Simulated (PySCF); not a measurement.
## Run report: AlH2BrF2, single-point calculation

AlH2BrF2, computed with RKS PBE-D4/def2-SVP, density fitting (PySCF 2.14.0).

The geometry is a transition state. The reaction was set up to form Al1–Br6 and H2–H5 and to break Al1–H2 and H5–Br6 (atoms counted from 1 in the order of the input); sticks are drawn by distance alone. The geometry comes from this level: PBE0-D4/def2-TZVP.

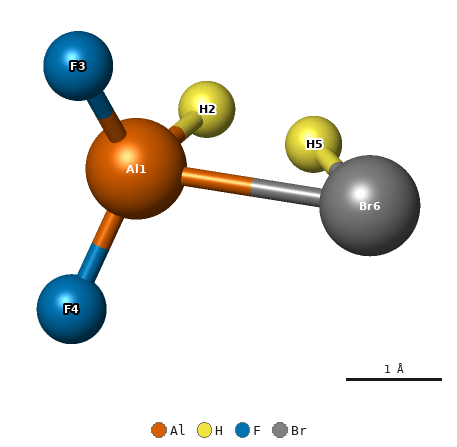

The input geometry (ball-and-stick view, seen at a tilt; atoms are numbered from 1 in the order of the input). Sticks mark near contacts.

**Key numbers**

```tsv
quantity	value
outcome	converged
total energy	−82079.0412 eV
dispersion energy	−0.1130 eV
hardware	4 threads of AMD EPYC, 31 GiB of memory available, shared host
wall time	1.8 s (CPU time 5.7 s)
peak memory	0.4 GiB
```

**Input file**
```python
import json, numpy as np
from pyscf import gto, scf, dft, mp, cc
EV, BOHR = 27.211386245988, 0.529177210903
mol = gto.M(atom="""
Al -0.381921 0.469709 0.183870
H 0.421659 0.475870 -1.234300
F 0.224467 1.435846 1.360664
F -1.983960 0.133496 0.103003
H 0.872960 -0.731059 -0.775596
Br 0.846794 -1.783962 0.362357
""", basis="def2-svp", charge=0, spin=0, max_memory=8670, verbose=0)
def mean_field(mol, dm=None):
    mf = dft.RKS(mol, xc="pbe").density_fit()
    mf.conv_tol = 1e-9; mf.grids.level = 4
    mf.kernel(dm0=dm)
    if not mf.converged: mf = mf.newton().run(mf.mo_coeff, mf.mo_occ)
    assert mf.converged
    return mf
def d4(mol):
    from pyscf.dispersion.dftd4 import DFTD4Dispersion
    real = gto.M(atom=[(mol.atom_pure_symbol(i), mol.atom_coord(i)) for i in range(6)], unit='B', charge=mol.charge, spin=None, basis='def2-svp', verbose=0)
    r = DFTD4Dispersion(real, xc="pbe", atm=True).get_dispersion(grad=True); return r["energy"], r["gradient"]
def energy_and_gradient(mol, dm=None):
    mf = mean_field(mol, dm); e, g = d4(mol)
    return mf, (mf.e_tot + e) * EV, (mf.nuc_grad_method().kernel()[:6] + g) * EV / BOHR
out = {}
mf = mean_field(mol); e = d4(mol)[0]
out.update(energy=(mf.e_tot + e) * EV, converged=True, dispersion=e * EV)
out['s2'] = mf.spin_square()[0]; out['nelec'] = mol.nelec
print(f"Total energy {out['energy']:.6f} eV, <S^2> {out['s2']:.4f}")
json.dump(out, open("out.json", "w"), default=float)
```

Command:
```bash
OMP_NUM_THREADS=4 python run.py
```

**What the program printed**
```
Total energy -82079.041195 eV, <S^2> 0.0000
```
